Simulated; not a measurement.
```
CELL_PARAMETERS angstrom
3.47030 0.00000 0.00000
0.00000 3.47030 0.00000
0.00000 0.00000 5.61125
ATOMIC_POSITIONS crystal
Mg 0.00000 0.00000 0.50000
Rh 0.50000 0.50000 0.00000
F 0.00000 0.00000 0.00000
F 0.50000 0.00000 0.71090
F 0.00000 0.50000 0.71090
F 0.50000 0.00000 0.28910
F 0.00000 0.50000 0.28910
```

Space group P4/mmm; a cell that goes back to a database of computed crystals (as listed there, or changed since), not necessarily the ambient phase; started from the SiSnPd5-123 prototype, which need not be the ambient phase; computed without spin polarisation.

Method: DFT, r2SCAN+rVV10, plane waves, PAW.

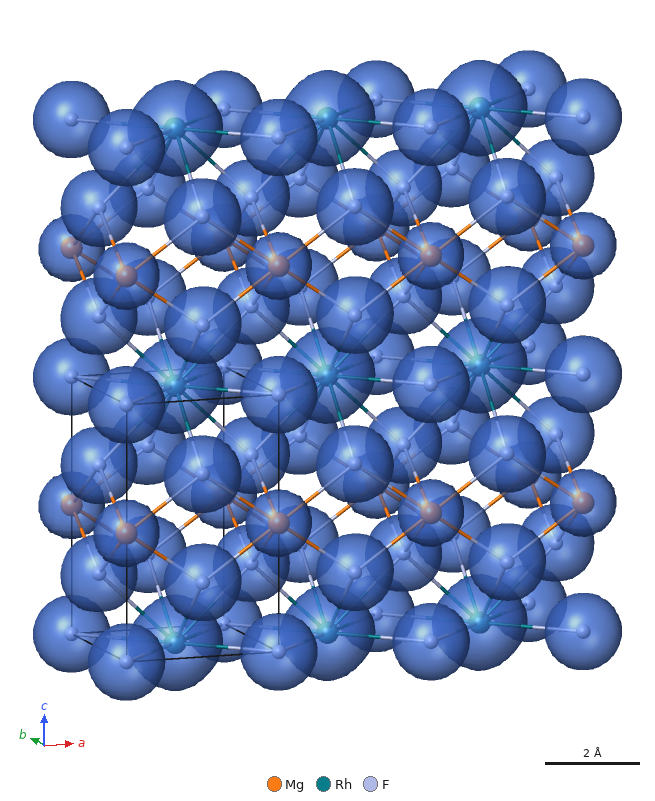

MgRhF5. Isosurface of the valence charge density (pseudo) at 0.6 e/Å³ (blue), seen slightly off an axis. Sticks mark near contacts.

Core electrons are frozen (PAW), and the valence fields are smoothed inside the atomic spheres.

### How is the density connected at this value?

At this value the density breaks into separate islands; it holds about 85 % of the electrons treated as valence (semicore included). It bridges none of the near contacts. It is pinched off along the sampled Mg–F (2.10 Å), Rh–F (2.38 Å) and Rh–F (2.45 Å) contacts. On the grid the lowest density along these lines, outside the cores, is 0.22 e/Å³ (Mg–F, 2.10 Å), 0.29 e/Å³ (Rh–F, 2.38 Å) and 0.25 e/Å³ (Rh–F, 2.45 Å).

The r2SCAN+rVV10 single point behind this (7 atoms in its input) needed 9.5 s on 4 threads of Arm Neoverse V2, with a peak memory of 0.65 GiB. Launch command: `dft run input.yaml --threads 4 --pin off --max-ram 4608MiB --backend cpu --events-out ev --progress --plain --runs-dir out`. The host was shared, and the program was a development build.
